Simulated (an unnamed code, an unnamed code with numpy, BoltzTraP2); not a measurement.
**What limits the mobility in RbAgBr2 (invented, started as CuAu-ordered zincblende)**

Wanted: Fröhlich constants, polaron energies and a first estimate of mobilities in RbAgBr2 (invented, started as CuAu-ordered zincblende). The cell was relaxed beforehand at this level; its volume lies 16.0 % under that of the starting entry.

Method: DFT PBE, scalar-relativistic, plane waves, PAW, in the unnamed code.

## 1. The starting structure

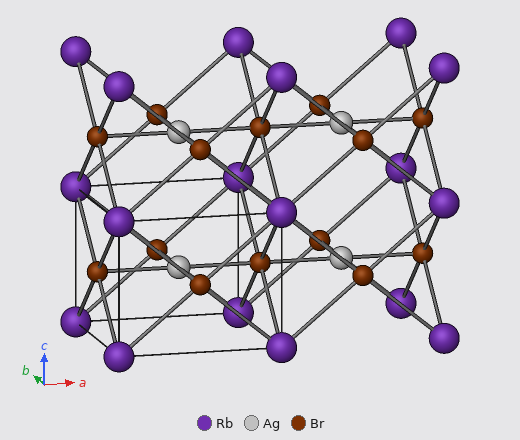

The starting structure, seen slightly off an axis (rubidium purple, silver light grey, bromine brown). 2×1×2 cells are drawn. Some periodic images of atoms are drawn too.

## 2. Tight relaxation

The runs that follow take small differences, which need a base closer to rest than an ordinary relaxation gives.

File input.yaml:

```yaml
crystal:
  lattice:
    - [5.5650222216, 0.0, 0.0]
    - [0.0, 5.5650222216, 0.0]
    - [0.0, 0.0, 4.5766209777]
  atoms:
    - { symbol: Rb, position: [0.0, 0.0, 0.0] }
    - { symbol: Ag, position: [0.5, 0.5, 0.5] }
    - { symbol: Br, position: [0.0, 0.5, 0.5004490056] }
    - { symbol: Br, position: [0.5, 0.0, 0.4995509944] }
kpoints:
  mp_grid: { grid: [6, 6, 8] }
hamiltonian:
  xc: pbe
scf:
  occupations: { method: gaussian, width: 0.01 }
output:
  forces: true
  stress: true
  eigenvalues: true
  write_density: true
  write_potential: true
  elf: true
  volumetric_format: npy
relax:
  adjacent_minimum: "off"
  f_tol: 0.001
  max_steps: 60
  cell: { stress_tol: 0.01 }
```

On the command line:

```console
$ dft run input.yaml --threads 2 --pin off --max-ram 5120MiB --backend cpu --events-out ev --progress --plain --runs-dir out
```

Numbers of over 12 decimals in the logs are rounded to 6 here.

What it wrote:

```text
Engine: dft, x86_64-unknown-linux-gnu
Pseudopotentials: kind: paw
Pseudopotential: Rb, paw, valence charge 9, recommended cutoff 420 eV (normal), Rb.paw
Pseudopotential: Ag, paw, valence charge 19, recommended cutoff 420 eV (normal), Ag.paw
Pseudopotential: Br, paw, valence charge 7, recommended cutoff 420 eV (normal), Br.paw
Functional definition: PBE
  parameter kappa = 0.804
[...]
F+E_penalty+E_count = -16428.34857617 eV   max|allowed force component| = 1.608e-4 eV/Å   (the final SCF, on the basis selected at the relaxed cell)
  cell:  # Å, volume = 141.7946 Å³
    - [5.565775, 0, 0]
    - [0, 5.565775, 0.0]
    - [0, 0.0, 4.577290]
  atoms:
    - { symbol: Rb, position: [0, 0, 0] }
    - { symbol: Ag, position: [0.5, 0.5, 0.5] }
    - { symbol: Br, position: [0, 0.5, 0.500433] }
    - { symbol: Br, position: [0.5, 0, 0.499567] }
[key lines of the parts left out:]
SCF converged after 6 iterations
Free energy (F): -16428.348576 eV
Fermi energy:    4.423271 eV
P = ⅓ Tr σ = 0.0069 GPa (0.069 kbar)
```

Wall time 8.5 s (2 threads of AMD EPYC 9R45, shared host); peak memory 0.55 GiB; 17 s of CPU time.

Little changed from the start: no atom moved by 0.005 Å and no cell edge by 0.1 %.

Numbers from this step:

```
free energy                         : -16428.3486 eV
pressure                            : 0.006931 GPa
energy per atom                     : -4107.0871 eV
volume per atom                     : 35.45 Å³
VBM k                               : -0.5, -0.5, -0.5
CBM k                               : 0, 0, 0
gap on the ground-state mesh        : 0.1909 eV
direct gap on the ground-state mesh : 2.115 eV
```

## 3. Effective masses

Central differences along 13 directions give the curvature at each extremum. Two step lengths are used, which the caption names.

File input.yaml:

```yaml
crystal:
  lattice:
    - [5.5657747582, 0.0, 0.0]
    - [0.0, 5.5657747582, 0.0]
    - [0.0, 0.0, 4.5772895974]
  atoms:
    - { symbol: Rb, position: [0.0, 0.0, 0.0] }
    - { symbol: Ag, position: [0.5, 0.5, 0.5] }
    - { symbol: Br, position: [0.0, 0.5, 0.5004329487] }
    - { symbol: Br, position: [0.5, 0.0, 0.4995670513] }
kpoints:
  mp_grid: { grid: [6, 6, 8] }
hamiltonian:
  xc: pbe
scf:
  occupations: { method: gaussian, width: 0.01 }
  n_extra_bands: 10
output:
  eigenvalues: true
  eigenstates:
    kpoints:
      - [0.0, 0.0, 0.0]
      - [0.007086565, 0.0, 0.0]
      - [0.0, 0.007086565, 0.0]
      - [0.0, 0.0, 0.005827986]
      - [0.005010958, 0.005010958, 0.0]
      - [0.005010958, -0.005010958, 0.0]
      - [0.005010958, 0.0, 0.004121009]
      - [0.005010958, 0.0, -0.004121009]
      [... 98 more points cut here ...]
checkpoint:
  read: start.run
  write: ck
  compress: false
  write_wavefunctions: false
  write_every: 100000
```

What it wrote:

```text
Warning: checkpoint.read: basis.xc_grid differs: saved 2, current 1 (points along each axis for each point of the dense box; where the key is left out runs that use forces, runs that use the stress, dielectric runs by a finite field, finite-displacement phonons, runs of phonons.displacement_patterns under a GGA or a meta-GGA, phonons by method: dfpt, dielectric runs by the response, runs on support functions, runs on [...]
[...]
--- Band table (eV; the first three rows and the last of 50) ---
  k-point 0: bands = [... 17 lower, 1.8601, 2.2667, 2.2667, 2.2686, 4.5188, 7.8845, 8.8407, 9.6658, ... 6 higher]
  k-point 1: bands = [... 17 lower, 1.7056, 2.1679, 2.2537, 2.2537, 4.6564, 8.1153, 8.9768, 9.9667, ... 6 higher]
  k-point 2: bands = [... 17 lower, 1.3849, 1.9426, 2.2245, 2.2245, 4.9832, 8.7075, 9.0634, 10.5735, ... 6 higher]
  k-point 49: bands = [... 17 lower, 2.1509, 2.1509, 2.6561, 4.3278, 6.4428, 9.1867, 9.3283, 9.3283, ... 6 higher]
[key lines of the parts left out:]
SCF converged after 3 iterations
Free energy (F): -16428.348671 eV
Fermi energy:    4.423300 eV
```

Elapsed: 7.3 s, on 2 threads; peak memory 0.56 GiB.

Numbers from this step:

- free energy: -16428.3487 eV
- energy per atom: -4107.0872 eV
- gap: 0.1909 eV
- least direct gap at the extrema: 2.115 eV

Principal masses from central differences at 0.008 and 0.03 1/Å; none where several bands meet, where no mass tensor could be fitted or where the gap at the point is too small for a parabola. Band extrema:

| band | point | k1 | k2 | k3 | valleys in the zone | degeneracy | E - E_VBM (eV) | direct gap there (eV) | m1 (m_e) | m2 (m_e) | m3 (m_e) | DOS mass of one valley (m_e) | conductivity mass (m_e) | non-parabolicity (1/eV) |
| --- | --- | --- | --- | --- | --- | --- | --- | --- | --- | --- | --- | --- | --- | --- |
| conduction | Γ | 0 | 0 | 0 | 1 | 1 | 0.1909 | 2.25 | 0.227 | 0.227 | 0.755 | 0.338 | 0.296 | - |
| valence | A | -0.5 | -0.5 | -0.5 | 1 | 1 | 0 | 2.115 | 0.323 | 0.323 | 25.4 | 1.38 | 0.482 | - |

The refined gap is 0.191 eV, within a few meV of the value on the ground-state mesh.

## 4. Deformation potentials

Levels of different cells share no zero. Differences between bands need none; single edges are taken against the potential at the nuclei and a deep semicore band.

This step: DFT PBE, scalar-relativistic, plane waves, PAW (unnamed code with numpy post-processing).

This step gave:

| Item | Value |
| --- | --- |
| modulus for uniform scaling (Voigt) | 19.8 GPa |
| conduction volume potential | -1.505 eV, from the deepest semicore band |
| valence volume potential | -4.033 eV, from the deepest semicore band |
| longitudinal constants | 42.4, 42.4, 15.9 GPa, along x, y and z of the run's Cartesian frame, ions relaxed |
| effective acoustic potentials | 2.03, 4.26 eV, electrons and holes, as the scattering model takes them: the volume part, with a shear part where a uniaxial potential or b and d were obtained; below cubic symmetry the r.m.s. over the strain directions that were run, each counted once |
| bulk modulus | 13 GPa |
| volume deformation potential of the gap | 2.529 eV, dE_gap/dlnV |
| pressure coefficient of the gap | -121.9 meV/GPa |

Central differences at +-0.005; hydro per unit volume strain; mean over a degenerate set; potential at the nuclei: smooth potential under a Gaussian of 0.2 Å, mean over atoms; neither reference gives absolute potentials. Deformation, by row:

| strain | band | point | kx (Å⁻¹) | ky (Å⁻¹) | kz (Å⁻¹) | dE/d(strain), from the electrostatic potential at the nuclei (eV) | the same from the deepest semicore band (eV) | lowest branch less the mean (eV) | highest branch less the mean (eV) |
| --- | --- | --- | --- | --- | --- | --- | --- | --- | --- |
| hydro | conduction | Γ | 0 | 0 | 0 | -1.288 | -1.505 | - | - |
| hydro | valence | A | -0.564 | -0.564 | -0.686 | -3.816 | -4.033 | - | - |
| xx | conduction | Γ | 0 | 0 | 0 | -2.873 | -2.719 | - | - |
| xx | valence | A | -0.564 | -0.564 | -0.686 | -6.179 | -6.025 | - | - |
| zz | conduction | Γ | 0 | 0 | 0 | 1.884 | 0.936 | - | - |
| zz | valence | A | -0.564 | -0.564 | -0.686 | 0.913 | -0.036 | - | - |

One per cent more volume, by uniform scaling, moves the gap of 0.19 eV by +25 meV.

## 5. Zone-centre phonons and dielectric response

The response to fields and displacements at Γ gives ε∞, the Born charges and the optical modes.

This step: DFT PBE, scalar-relativistic, plane waves, PAW (unnamed code).

input.yaml, the sections that differ from step 3:

```yaml
scf:
  occupations: { method: fixed }
output:
  eigenvalues: true
phonons:
  method: dfpt
  dielectric: true
  rigid_motions: translations
# crystal, kpoints, hamiltonian: as in step 3
# checkpoint: removed
```

What it wrote:

```text
[...]
Crystal: 4 atoms, lattice volume = 141.795 Å³
Basis set: ecut = 420 eV, 2771 PW (Γ), exchange–correlation on 80×80×64 points (8 copies of the dense FFT grid, shifted against one another)
Bands: 26, of which v1, the nominal top of the filled ones, is band 21 counted from 1 (20 counted from 0)
Symmetry: 8 space group operations
k-points: 148 of 288 (irreducible under 1 space group operation, time reversal used)
[...]
optical modes at Γ + LO–TO along q̂ = [1.0000, 0.0000, 0.0000]:
      ω (cm⁻¹)  modes    IR ((D/Å)²/amu)
[...]
optical modes at Γ + LO–TO along q̂ = [0.0000, 1.0000, 0.0000]:
      ω (cm⁻¹)  modes    IR ((D/Å)²/amu)
[...]
optical modes at Γ + LO–TO along q̂ = [0.0000, 0.0000, 1.0000]:
      ω (cm⁻¹)  modes    IR ((D/Å)²/amu)
[...]
42.01      2             0.0076
         73.19      2             2.5974
         99.49      1             0.8680
        129.52      2             2.1933
[key lines of the parts left out:]
SCF converged after 9 iterations
Free energy (F): -16428.348576 eV
Fermi energy:    4.327838 eV
```

The job ended after 88 s (2 threads; peak memory 2.3 GiB; 2.9 min of CPU time).

This step gave:

```yaml
free_energy: -16428.3486 eV
energy_per_atom: -4107.0871 eV
point_group: -42m
```

ε∞:

```
4.16 0.00 0.00
0.00 4.16 0.00
0.00 0.00 2.61
```

ε₀ (ions relaxed, fixed cell):

```
8.83 0.00 0.00
0.00 8.83 0.00
0.00 0.00 5.29
```

Born charge (rows field, columns displacement) (e), principal values of the symmetric part by kind of site:

| atom | atoms with these values | low | middle | high | mean |
| --- | --- | --- | --- | --- | --- |
| Rb1 | 1 | 1.17 | 1.17 | 1.35 | 1.23 |
| Ag2 | 1 | 0.24 | 1.79 | 1.79 | 1.27 |
| Br3 | 2 | -1.87 | -1.08 | -0.80 | -1.25 |

In full for Br3:

```
-1.87  0.00  0.00
 0.00 -1.08  0.00
 0.00  0.00 -0.80
```

No LO-TO term; unit eigenvectors of the mass-weighted matrix. Modes at Γ, with each element's share of the kinetic energy:

| mode | frequency (cm⁻¹) | symmetry | Rb % | Ag % | Br % |
| --- | --- | --- | --- | --- | --- |
| 1 | 0.0 | - | 24 | 31 | 45 |
| 2 | 0.0 | - | 24 | 31 | 45 |
| 3 | 0.0 | - | 24 | 31 | 45 |
| 4 | 16.6 | A1 | 0 | 0 | 100 |
| 5 | 41.9 | - | 24 | 66 | 10 |
| 6 | 42.0 | - | 39 | 39 | 22 |
| 7 | 42.0 | - | 39 | 39 | 22 |
| 8 | 70.0 | B2 | 52 | 3 | 45 |
| 9 | 73.2 | E | 36 | 5 | 58 |
| 10 | 73.2 | E | 36 | 5 | 58 |
| 11 | 129.5 | E | 0 | 25 | 75 |
| 12 | 129.5 | E | 0 | 25 | 75 |

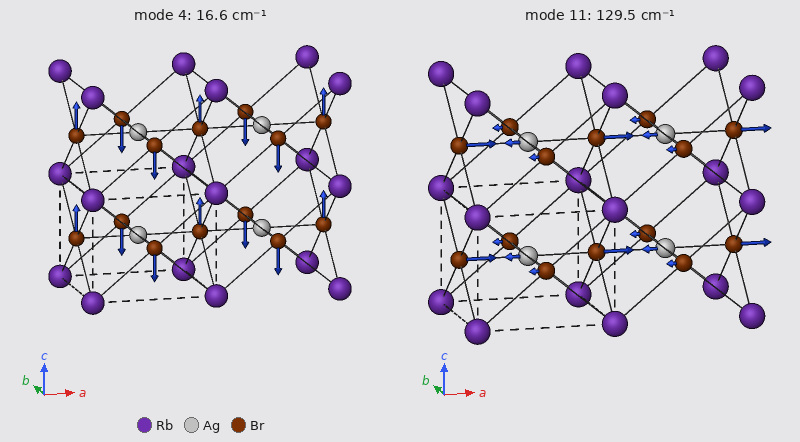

Displacement patterns of modes 4 and 11 at Γ; arrows are exaggerated. 2×1×2 cells are drawn. Some periodic images of atoms are drawn too.

The ions raise the dielectric constant from 3.65 to 7.65, as means over the axes. At Γ itself the modes leave out the LO-TO term; with it the longitudinal polar modes lie above their transverse partners.

## 6. Models fed with these numbers

The masses and dielectric data now enter closed formulas: Feynman's polaron for polar coupling, and, with the potentials and the stiffness, relaxation times for acoustic, polar and impurity scattering.

This step: DFT PBE, scalar-relativistic, plane waves, PAW (unnamed code with numpy post-processing).

Numbers from this step:

| Quantity | Value |
| --- | --- |
| electron hydrogenic level | 68.7 meV, effective-mass donor or acceptor, conductivity mass and static constant |
| electron bohr radius | 13.7 Å |

Parabolic valleys; elastic rates added, polar scattering with in-scattering (Rode's ladder). Electrons at 300 K, model:

| n = N_ionised (cm^-3) | mobility (cm²/Vs) | \|S\| (uV/K) | conductivity (S/cm) | power factor (uW/cm K²) |
| --- | --- | --- | --- | --- |
| 1.00e15 | 60.1 | 971 | 0.00963 | 0.00908 |
| 1.00e16 | 59.8 | 773 | 0.0959 | 0.0573 |
| 1.00e17 | 58.5 | 577 | 0.937 | 0.312 |
| 1.00e18 | 55 | 385 | 8.81 | 1.31 |
| 1.00e19 | 54.4 | 198 | 87.2 | 3.4 |
| 1.00e20 | 59.7 | 62 | 956 | 3.67 |

Isotropic Froehlich model, one effective LO mode; binding, v, w, mass and radius near 0 K, while the mobility takes v and w at 300 K. Polarons, by row:

| carrier | Froehlich alpha | alpha hw (meV) | Feynman binding energy (meV) | v | w | model mass v²/w² (band masses) | radius (Å) | Hellwarth mobility at 300 K (cm²/Vs) |
| --- | --- | --- | --- | --- | --- | --- | --- | --- |
| electron | 2.54 | 37.3 | 38.9 | 3.29 | 2.58 | 1.62 | 42.6 | 39.8 |
| hole | 5.14 | 75.5 | 82.9 | 4.1 | 2.04 | 4.02 | 13.5 | 7.5 |

300 K, model. The mobility, electron, mobility by carriers:

| carriers (cm^-3) | mobility, electron, mobility (cm²/Vs) |
| --- | --- |
| 1.0e15 | 60.1 |
| 1.0e16 | 59.8 |
| 1.0e17 | 58.5 |
| 1.0e18 | 55 |
| 1.0e19 | 54.4 |
| 1.0e20 | 59.7 |

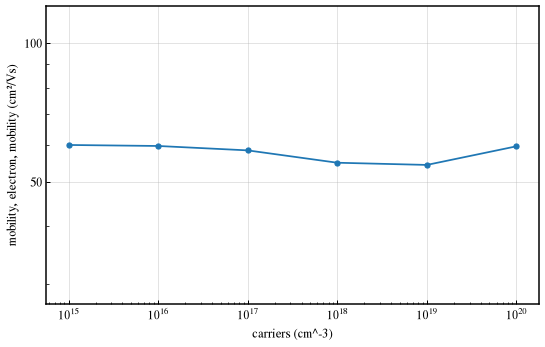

Mobility, electron, mobility against carriers.

Models at n = N_ionised = 1e16 cm^-3; no intervalley or optical deformation scattering. Electron mobility against temperature; values in cm²/Vs:

| temperature (K) | Hellwarth polaron | acoustic | polar optical | impurity | total |
| --- | --- | --- | --- | --- | --- |
| 100 | 88.4 | 44400 | 220 | 7700 | 197 |
| 150 | 59.9 | 24200 | 113 | 12100 | 108 |
| 200 | 49.3 | 15700 | 82.3 | 16900 | 80.5 |
| 300 | 39.8 | 8560 | 60.7 | 27600 | 59.8 |
| 400 | 34.9 | 5560 | 51.4 | 39200 | 50.6 |
| 500 | 31.7 | 3980 | 45.7 | 51800 | 44.9 |
| 700 | 27.6 | 2400 | 38.5 | 79300 | 37.6 |

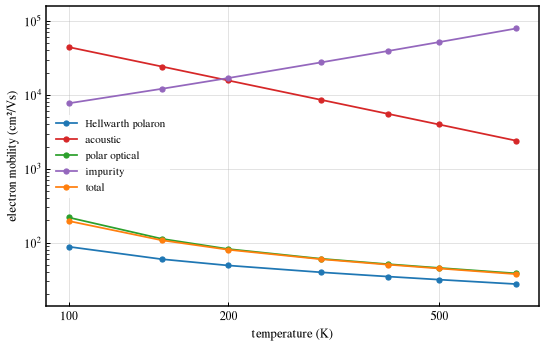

Electron mobility against temperature.

Models at n = N_ionised = 1e16 cm^-3; no intervalley or optical deformation scattering. The hole mobility, Hellwarth polaron by temperature:

| temperature (K) | hole mobility, Hellwarth polaron (cm²/Vs) |
| --- | --- |
| 100 | 12.6 |
| 150 | 9.28 |
| 200 | 8.28 |
| 300 | 7.5 |
| 400 | 7.08 |
| 500 | 6.76 |
| 700 | 6.26 |

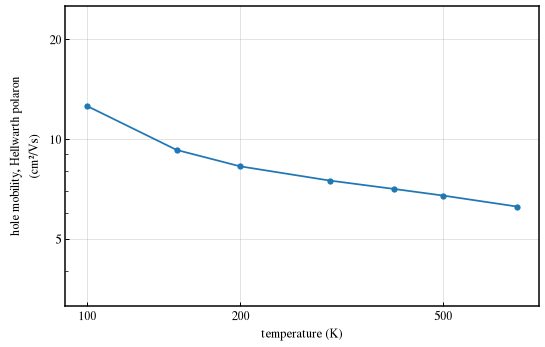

Hole mobility, Hellwarth polaron against temperature.

Formulas: α = (e²/4πε₀ħ)(1/ε∞ − 1/ε₀)√(m/2ħω) with the density-of-states mass of one valley; Feynman's variational v and w at temperature (Ōsaka), with Hellwarth's mobility on the conductivity mass; acoustic rate ∝ D² kT g(E)/C; Brooks–Herring impurities; elastic rates added at each energy, and the polar term solved with its in-scattering on Rode's ladder of energies E ± ħω; hydrogenic level 13.6 eV · m/ε₀² on the conductivity mass. The relaxation-time rows were computed again from the same inputs, since a first pass had left out the in-scattering and read low.

The models took:

| Item | Value |
| --- | --- |
| masses from | DFT PBE, scalar-relativistic, plane waves, PAW  |
| coupling from | DFT PBE, scalar-relativistic, plane waves, PAW  |
| ε∞ | 3.647  |
| ε static | 7.649  |
| LO energy | 14.7 meV, effective (Hellwarth-Biaggio B) |
| longitudinal modulus | 33.6 GPa |
| potential reference | deepest semicore band  |
| electron DOS mass | 0.338 m_e, one valley and band |
| electron conductivity mass | 0.296 m_e |
| electron valleys or bands | 1  |
| electron deformation potential | 2.03 eV (0.5 at least) |
| hole DOS mass | 1.38 m_e, one valley and band |
| hole conductivity mass | 0.482 m_e |
| hole valleys or bands | 1  |

## 7. Outcome

```
electron polaron                           : α = 2.54, binding 38.9 meV, Hellwarth mobility (polar modes) 39.8 cm²/Vs at 300 K
hole polaron                               : α = 5.14, binding 82.9 meV, Hellwarth mobility (polar modes) 7.5 cm²/Vs at 300 K
electron mobility, model, 300 K, 1e17 cm⁻³ : 58.5 cm²/Vs
electron hydrogenic level                  : 68.7 meV, effective-mass donor or acceptor, conductivity mass and static constant
electron bohr radius                       : 13.7 Å
```

In words: The relaxation-time mobilities include in-scattering, computed again from the inputs after a first pass without it. Both carriers couple with intermediate strength, and form large polarons of raised mass. No relaxation-time mobility is given for the hole: its polar coupling is too strong for a scattering picture. The continuum model cannot tell whether a carrier traps itself on a few atoms, as holes do in many halides and oxides. With so small a gap the lightly doped rows ignore the carriers excited across it. Two models stand side by side: the polaron model dresses the carrier and counts polar modes alone, while the relaxation-time model keeps the bare mass and adds acoustic and impurity scattering, so their mobilities need not agree. Hellwarth's formula also reads low where kT is well under the phonon energy, by about 3kT/2ħω. For electrons at 300 K and 1e16 cm⁻³ the polar optical scattering limits the model's mobility. The pressure coefficient in the table follows from the strain along each axis, since pressure strains this cell unevenly. The masses differ strongly by direction, which one averaged mobility hides. These are closed-form models on parabolic, isotropic bands, good for trends. They leave out intervalley, optical deformation and piezoelectric scattering, so where polar coupling is weak the mobilities can be several times too high, for holes up to ten times. Semilocal functionals usually give gaps that are too small, and light masses that are too light along with them. Spin–orbit coupling is left out, which can shift and split bands of the heavier elements. The structure was built on a prototype and is not known to exist; its stability against other structures was not tested. Below cubic symmetry pressure strains the axes unequally, so the pressure coefficient is built from the potentials along the axes and differs from −a/B. The relaxation ended in space group P4/mmm.

[Launcher and loader lines and one remark on files are left out of these logs.]

[Logs are printed without paths, hosts, clocks, repeated set-up lines and the standing remarks that a program may print on its own settings, such as how far it seeks lower states.]

[Hosts, paths, dates, database ids (printed as entryN), source tags and the programs' standing remarks are cut or masked in the printed files.]
